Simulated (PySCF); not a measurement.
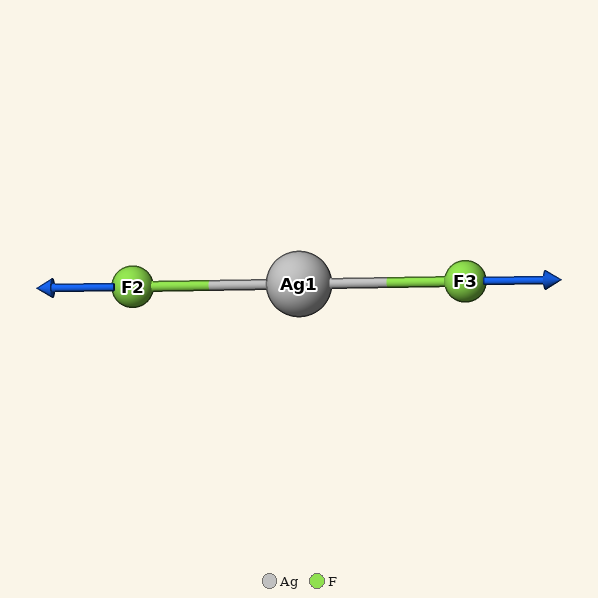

The arrows show one normal mode. State: charge −1, singlet. Harmonic vibrations computed with RKS-based PBE0, Ag def2-TZVPD with ECP28, F def2-TZVPD; scalar-relativistic core potentials; density fitting (PySCF 2.14.0) at a stationary point of the same level.

**What kind of motion is it?**

Mostly in-phase stretching of 2 Ag–F bonds.

**Estimate its harmonic wavenumber.**

400 cm⁻¹, symmetry σg+ in D∞h, infrared intensity 0.0 km/mol; it is mode 3 of 4 counted from the lowest.

The search tried a few shapes and spins; others may lie lower.

Cost: the PySCF run behind this (3 atoms in its input) took 25 s of wall time on 4 threads (processor not recorded).
